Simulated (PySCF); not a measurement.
# NMR shielding calculation, with input and output: C$_{4}$H$_{3}$F$_{5}$O

C$_{4}$H$_{3}$F$_{5}$O, computed with GIAO PBE0/3-21G NMR shielding, non-relativistic, gas phase (PySCF 2.14.0).

The geometry comes from this level: GFN2-xTB. Figures and captions count atoms from 1; the log counts them from 0 in places.

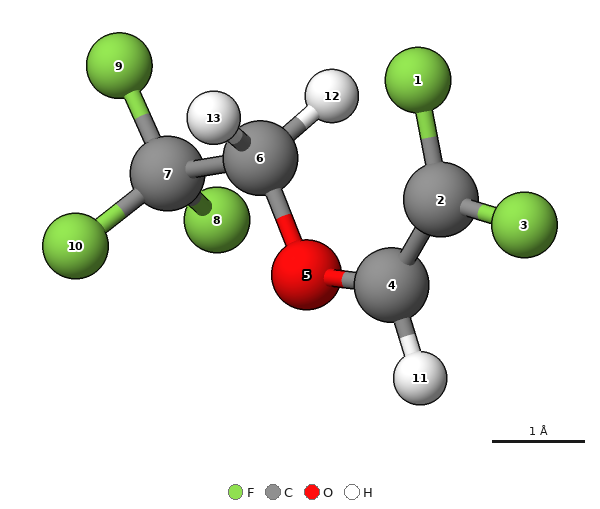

**Figure 1.** The input geometry (ball-and-stick view, seen at a tilt; atoms are numbered from 1 in the order of the input). Bond lengths as drawn: C–C 1.32 to 1.53 Å, C–F 1.33 to 1.34 Å, C–H 1.08 to 1.10 Å and C–O 1.35 to 1.41 Å.

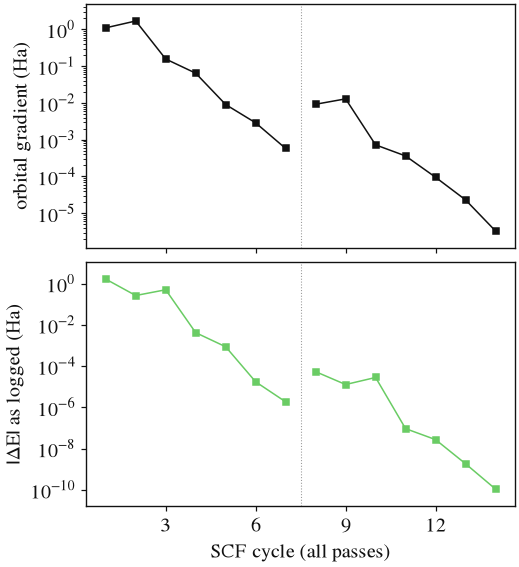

**Figure 2.** Convergence of the self-consistent field: orbital gradient and size of the energy change against the SCF cycle. The dotted line marks the change from a coarse to the final integration grid. The first 7 cycles use a coarse grid, the final grid takes over at cycle 8, and the field converges after 14 cycles in all.

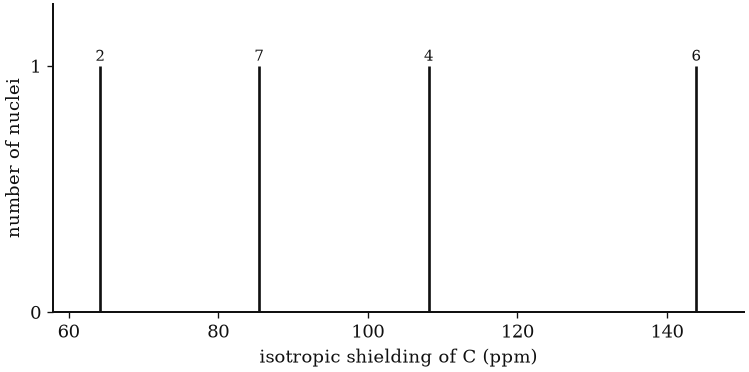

**Figure 3.** Isotropic shieldings of the carbon nuclei in this fixed geometry, labelled by atom number; shielding grows to the right, so chemical shift grows to the left. The least shielded is C2 (64.3 ppm), the most shielded C6 (143.9 ppm).

These pictures come from the run below.

## Input file
```
{"job": {"kind": "nmr", "xc": "PBE0", "basis": "3-21G", "pop": false}, "charge": 0, "multiplicity": 1}
F      2.119118     0.918282     0.973438
C      2.264102    -0.157593     0.194673
F      3.555258    -0.444456     0.052990
C      1.314918    -0.878535    -0.383032
O     -0.028639    -0.724095    -0.341902
C     -0.551163     0.345023     0.411440
C     -2.071289     0.279264     0.278861
F     -2.475544     0.402647    -0.985749
F     -2.644492     1.271786     0.973571
F     -2.571410    -0.865141     0.746079
H      1.600529    -1.725869    -0.987660
H     -0.217807     1.318849     0.030302
H     -0.297969     0.260324     1.476158
```

The first line tells a small driver script what to run in PySCF; the rest is the geometry in Å.

Launched with:
```bash
OMP_NUM_THREADS=1 python <driver script> task.json out
```

## What the program printed
```
coarse grid: 12720 points
cycle   1  E = -723.5454264375  dE =  1.647e+00  |g| = 1.103e+00  |ddm| = 3.779e+00
cycle   2  E = -723.2820237498  dE =  2.634e-01  |g| = 1.693e+00  |ddm| = 2.395e+00
cycle   3  E = -723.7820963105  dE = -5.001e-01  |g| = 1.566e-01  |ddm| = 1.447e+00
cycle   4  E = -723.7862611227  dE = -4.165e-03  |g| = 6.446e-02  |ddm| = 2.192e-01
cycle   5  E = -723.7871238695  dE = -8.627e-04  |g| = 9.041e-03  |ddm| = 6.634e-02
cycle   6  E = -723.7871410783  dE = -1.721e-05  |g| = 2.878e-03  |ddm| = 1.048e-02
cycle   7  E = -723.7871429193  dE = -1.841e-06  |g| = 5.781e-04  |ddm| = 3.062e-03
final grid: 130176 points
cycle   8  E = -723.9277167893  dE = -5.343e-05  |g| = 9.216e-03  |ddm| = 1.917e-02
cycle   9  E = -723.9277040654  dE =  1.272e-05  |g| = 1.291e-02  |ddm| = 1.795e-02
cycle  10  E = -723.9277320267  dE = -2.796e-05  |g| = 7.244e-04  |ddm| = 1.085e-02
cycle  11  E = -723.9277321191  dE = -9.233e-08  |g| = 3.621e-04  |ddm| = 1.122e-03
cycle  12  E = -723.9277321462  dE = -2.712e-08  |g| = 9.534e-05  |ddm| = 4.418e-04
cycle  13  E = -723.9277321480  dE = -1.830e-09  |g| = 2.312e-05  |ddm| = 1.019e-04
cycle  14  E = -723.9277321481  dE = -1.082e-10  |g| = 3.300e-06  |ddm| = 2.362e-05
converged SCF energy = -723.9277321481

GIAO shielding tensors (ppm)
atom      isotropic    diamagn.    paramagn.     s11        s22        s33       span
  0 F      320.309     476.275    -155.966    296.574    323.483    340.871     44.297
  1 C       64.250     249.120    -184.869     12.821     89.685     90.246     77.425
  2 F      321.751     465.964    -144.213    289.913    330.857    344.484     54.570
  3 C      108.167     247.971    -139.804     58.322    123.402    142.776     84.454
  4 O      301.974     394.133     -92.159    258.898    313.441    333.582     74.684
  5 C      143.937     246.239    -102.301    124.375    134.014    173.423     49.048
  6 C       85.492     242.550    -157.057     80.355     87.200     88.922      8.567
  7 F      304.563     471.579    -167.016    248.595    309.879    355.215    106.620
  8 F      305.727     469.864    -164.137    250.049    309.061    358.071    108.022
  9 F      304.534     471.002    -166.469    248.520    309.849    355.232    106.713
 10 H       27.171      28.502      -1.331     23.043     26.954     31.517      8.475
 11 H       28.857      30.034      -1.176     23.985     30.713     31.874      7.889
 12 H       28.856      30.144      -1.289     23.996     30.693     31.879      7.883
```

## Summary

- outcome: converged
- total energy: −723.927732 hartree
- HOMO: −6.75 eV
- LUMO: 1.00 eV
- dipole moment: 1.25 D
- isotropic shielding, F: 304.5 to 321.8 ppm
- isotropic shielding, C: 64.3 to 143.9 ppm
- isotropic shielding, O: 302.0 ppm
- isotropic shielding, H: 27.2 to 28.9 ppm
- hardware: 1 CPU thread, shared host
- wall time: 23 s
- peak memory: 0.78 GiB

## Notes

Settings noted for this run: PBE0/3-21G.
